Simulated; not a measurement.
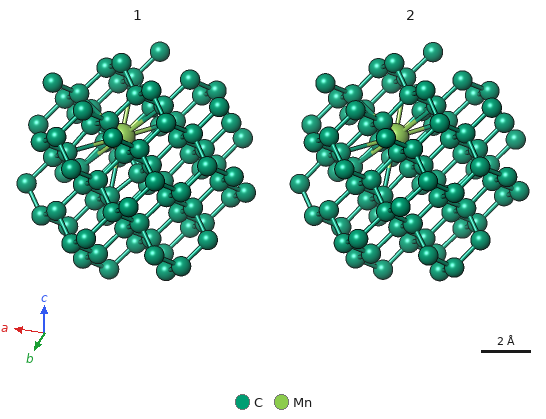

Two geometries of a defect cell of composition C$_{63}$Mn (cell charge −1), drawn at one scale. One is the start of a relaxation, the other its converged end. A ball-and-stick model of the atoms within 5.0 Å of the atom that moves most (axes of the cell of the calculation (origin shifted)), seen from a free direction.

Method: DFT, PBEsol, PAW, plane waves. (plane-wave cutoff 420 eV; k-point mesh 1 × 1 × 1; mesh shifted by (0.25, 0.25, 0.25); no spin polarisation; atoms relaxed in a fixed cell; force threshold 0.03 eV/Å; at most 80 steps)

**Which one is relaxed?**

Structure 1 is the relaxed one. The energy falls by 6.890 eV per cell of the calculation in 4 accepted moves (5 points after the start). The largest force component goes from 10 to 0.026 eV/Å. 1 step only repeated the SCF at the same geometry. A C atom moves most: 0.24 Å along [−2 2 −3]. Largest moves by element: C 0.24 Å, Mn 0.03 Å. The cell stays as it was. Some distances before and after: C–Mn 1.486 → 1.732 Å, C–Mn 1.516 → 1.732 Å, C–Mn 1.559 → 1.742 Å, C–C 1.601 → 1.505 Å. Among the angles between lasting bonds that change: C–C–Mn 114.3° → 103.4°, C–C–C 112.6° → 103.7°, C–C–Mn 112.4° → 103.5°.

Limits of the set-up: the periodic images lie only 7.1 Å apart, so the values are limited by the cell's size; the cell is charged, on a uniform background, and energies carry no finite-size correction.

Run time: a run of the PBEsol relaxation behind this (64 atoms in its input) took 13 s of wall time on 7 threads of Arm Neoverse V2. Launch command: `dft run in.yaml --threads 7 --pin off --max-ram 13300MiB --runs-dir r --events-out ev --progress --plain`. The host was shared, and the program was a development build.
